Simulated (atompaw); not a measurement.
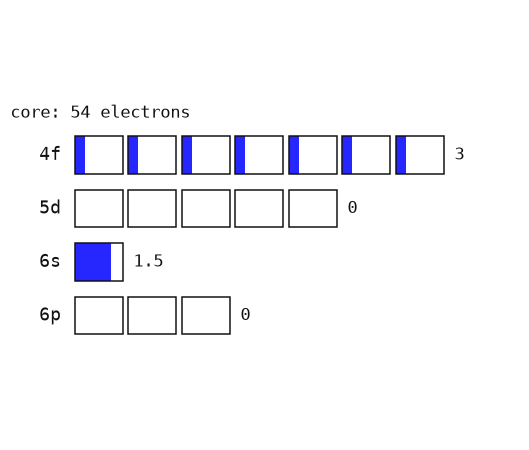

Fig. 1: The valence shells of the reference configuration: a box for each of the 2l + 1 orbitals, shaded by the share of the shell that is filled, with the electron count at the right.

**Run report: Pr, pseudopotential generation**

System: praseodymium (Pr, Z = 59), core [Xe], reference valence 4f3 5d0 6s1.5 6p0 (an ion of charge +0.5), valence charge 5.
Method: PAW (atompaw) potential, LDA (PW92), scalar-relativistic, made with atompaw 4.2.0.5.

## Input
```
Pr 59
LDA-PW scalarrelativistic loggrid 2001 logderivrange -2 5 176
6 6 5 4 0 0
6 0 1.5
6 1 0
5 2 0
4 3 3
0 0 0
c
c
c
c
c
v
c
c
c
c
v
c
c
v
v
3
3.00 2.45 2.00 2.60
y
0.15
n
y
1.05
n
y
2
n
y
0.75
n
custom polynom gramschmidtortho besselshape
4 0 troulliermartins
3.00
3.00
3.00
3.00
3.00
3.00
1.65
1.65
```

The lines that ask for output files, and the closing END, are left off the end of the input.

Hardware: 1 CPU thread, shared host.

Launched with:
```bash
atompaw < Pr.input > Pr.log
```

## Log
```
 Completed calculations for Pr (AE)

 Exchange-correlation type: LDA, Perdew-Wang correlation

 Radial integration grid is logarithmic
 r0 =   1.1407368E-04 h =   6.7303470E-03   n =      2001 rmax =   8.0000000E+01

 Scalar relativistic calculation

 AEatom converged in  30 iterations
   nz     =  59.00
   delta  =       7.058969346802E-17

 All Electron Orbital energies:
  n  l      occupancy      energy
  1  0      2.0000000E+00 -3.0706264E+03
  2  0      2.0000000E+00 -4.9423561E+02
  3  0      2.0000000E+00 -1.0674736E+02
  4  0      2.0000000E+00 -2.1348910E+01
  5  0      2.0000000E+00 -3.0842213E+00
  6  0      1.5000000E+00 -4.3276072E-01
  2  1      6.0000000E+00 -4.4246122E+02
  3  1      6.0000000E+00 -9.0348201E+01
  4  1      6.0000000E+00 -1.5987302E+01
  5  1      6.0000000E+00 -1.7904756E+00
  6  1      0.0000000E+00 -2.3774735E-01
  3  2      1.0000000E+01 -6.7268092E+01
  4  2      1.0000000E+01 -8.3189234E+00
  5  2      0.0000000E+00 -3.4810200E-01
  4  3      3.0000000E+00 -3.1033597E-01

 Total energy
   Total                    :   -18461.03627923166277

 ---
 Completed calculations for Pr (SC)

 Exchange-correlation type: LDA, Perdew-Wang correlation

 Radial integration grid is logarithmic
 r0 =   1.1407368E-04 h =   6.7303470E-03   n =      2001 rmax =   8.0000000E+01

 Scalar relativistic calculation

 SCatom converged in   2 iterations
   nz     =  59.00
   delta  =       7.183316269073E-17

 Valence Electron Orbital energies:
  n  l      occupancy      energy
   6  0      1.5000000E+00 -4.3276072E-01
   6  1      0.0000000E+00 -2.3774735E-01
   5  2      0.0000000E+00 -3.4810200E-01
   4  3      3.0000000E+00 -3.1033597E-01

 Total energy
   Total                    :   -18461.03627923266686
   Valence                  :     -420.86745278933427

 PAW parameters:
       lmax =            3
         rc =    3.0171456802732606
        irc =         1514
   rc_shape =    2.4654944487451083
    rc_vloc =    2.0011877565897813
    rc_core =    2.6018886280321869
   Vloc: Norm-conserving Troullier-Martins with l= 4;e=   0.0000E+00
   Projector type: polynomial pseudization + Gram-Schmidt ortho.
   Bessel compensation charge shape zeroed at   2.4655E+00

 Number of basis functions     8
 No.   n  nodes  l      Energy         Cp coeff         Occ
  1    6    5    0   -0.4327607E+00  0.1000000E+01  0.1500000E+01
  2  999    6    0    0.1500000E+00  0.2262503E-01  0.0000000E+00
  3    6    4    1   -0.2377474E+00  0.1000000E+01  0.0000000E+00
  4  999    5    1    0.1050000E+01  0.4230317E+00  0.0000000E+00
  5    5    2    2   -0.3481020E+00  0.1000000E+01  0.0000000E+00
  6  999    3    2    0.2000000E+01  0.1583216E+01  0.0000000E+00
  7    4    0    3   -0.3103360E+00  0.1000000E+01  0.3000000E+01
  8  999    1    3    0.7500000E+00  0.1123809E-01  0.0000000E+00

 Eigenvalues of overlap operator (in the basis of projectors):
    1        7.51204299E-01
    2        1.03428672E+00
    3        2.27247840E+00
    4        2.74720672E+00
    5        3.02659181E+01
    6        4.26002123E+01
    7        2.92912393E+02
    8        6.30508083E+02

 Orbital leakage outside PAW augmentation regions
   orb  is_core?  %out_of_sphere
   1 0    T           0.00
   2 0    T          -0.00
   3 0    T          -0.00
   4 0    T           0.00
   5 0    T           0.89
   6 0    F          81.57
   2 1    T           0.00
   3 1    T           0.00
   4 1    T           0.00
   5 1    T           4.09
   6 1    F          93.62
   3 2    T          -0.00
   4 2    T           0.00
   5 2    F          43.68
   4 3    F           3.33

 Summary of PAW energies
   Total valence energy     :   -420.86745251681401
   Smooth energy            :     14.50661780119198
   One center               :   -435.37407031800598
   Smooth kinetic           :     11.86702022427312
   Vloc energy              :     -3.01289246895190
   Smooth exch-corr         :     -5.86107657390788
   One-center xc            :   -412.00382318481439
```

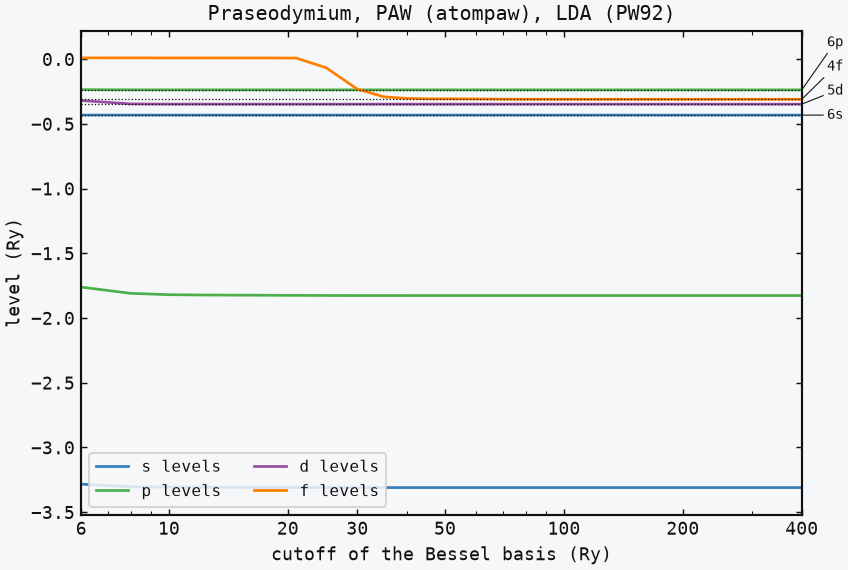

Fig. 2: The pseudo-atom Hamiltonian at the reference potential is diagonalised in spherical Bessel functions (20 bohr box) up to the cutoff. Curves: the lowest levels of each channel that holds a bound state. Dotted lines: the all-electron valence levels.

- Ghost states: below the valence levels: s at -45.0 eV, p at -24.9 eV. A ghost is a state of the pseudo-atom that lies below a valence level of its channel, or is bound in a channel without one, and matches no all-electron valence level; bound levels above the valence ones can be real empty states. The p ghost lies close to the 5p core level of the all-electron atom (-1.79 Ry), so the potential binds a state that should have stayed in the core. In Ry: s -3.31, p -1.83.
- All-electron valence levels: 6s: -0.43 Ry; 6p: -0.24 Ry; 5d: -0.35 Ry; 4f: -0.31 Ry.
- Onset of the ghost: the lowest s curve lies clearly below the lowest valence level of its channel already at the lowest cutoff, 6 Ry, and ends at -3.31 Ry.

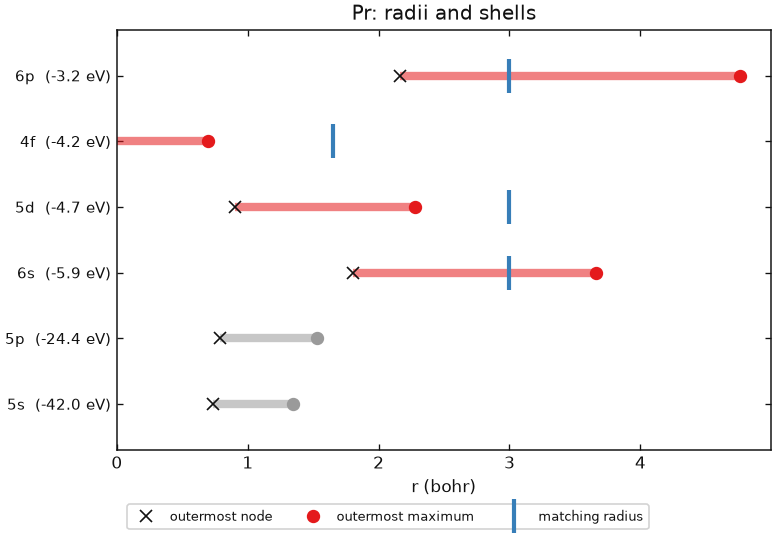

Fig. 3: Outer shells of the all-electron reference atom: each bar runs from the outermost node (or the nucleus) to the outermost maximum of u(r); the tick is the radius chosen for the pseudo-wave. Shells without a tick have no pseudo-wave of their own. Levels, nodes and maxima are from ld1.x, scalar-relativistic.

- Radii against the shells: 6s: 3.00 bohr, between node and maximum; 5d: 3.00 bohr, outside the maximum; 4f: 1.65 bohr, outside the maximum; 6p: 3.00 bohr, between node and maximum.

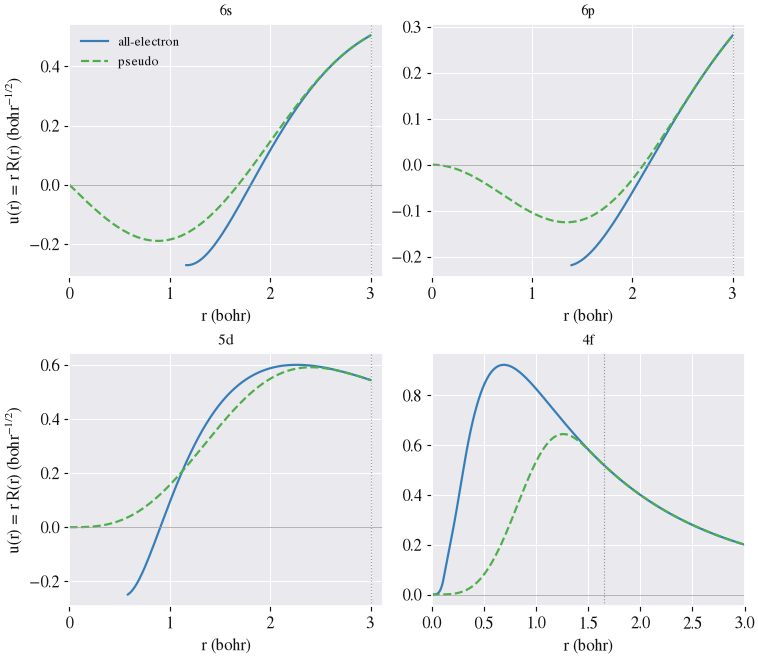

Fig. 4: Pseudo-waves (dashed) against the all-electron radial functions (solid). Dotted lines mark the matching radii. The innermost oscillations of some all-electron curves aren't drawn. Pseudo-waves: 6s has a node at about 1.7 bohr; 6p has a node at about 2.1 bohr; 5d has no node; 4f has no node. The node in 6s and 6p is a flaw: the lowest valence state of a channel should be nodeless.

## Results in brief

- outcome: generated, with a ghost state
- cutoffs needed: 55 Ry and 80 Ry (the cutoffs, on a coarse ladder, from which the occupation-weighted sum of valence levels, in a spherical-Bessel basis at the reference potential, stays within 10 and 1 mRy of its value at 400 Ry); ghost states and empty shells don't enter this sum
- ghost test: ghost states below the valence levels: s at -45.0 eV, p at -24.9 eV (spherical-Bessel basis up to 400 Ry, 20 bohr box)
- lowest eigenvalue of the overlap operator S in a Bessel basis (separate test): 0.48 (s channel)
- overlap eigenvalues printed by atompaw (projector basis): 0.751, 1.03, 2.27, 2.75, 30.3, 42.6, 293, 631
- share of each valence orbital outside the PAW sphere: 6s 82 %, 6p 94 %, 5d 44 %, 4f 3 %
- clearest signs, in the scattering phases, of states that the all-electron atom lacks: s near 3.1 Ry
- range over which the phases arctan(r u′/u) at the test radius agree within 0.05 rad (a looser test near the poles than one of phase shifts): s: up to about 2.5 Ry; d: over the whole range computed; f: up to about 4.7 Ry; p: not judged, the stored energies step over a narrow level
- valence energy, all-electron and PAW: −420.8675 and −420.8675 Ry
- wall time: 9.9 s

## Notes

The potential has a bound ghost state, so it can't be used as it stands.
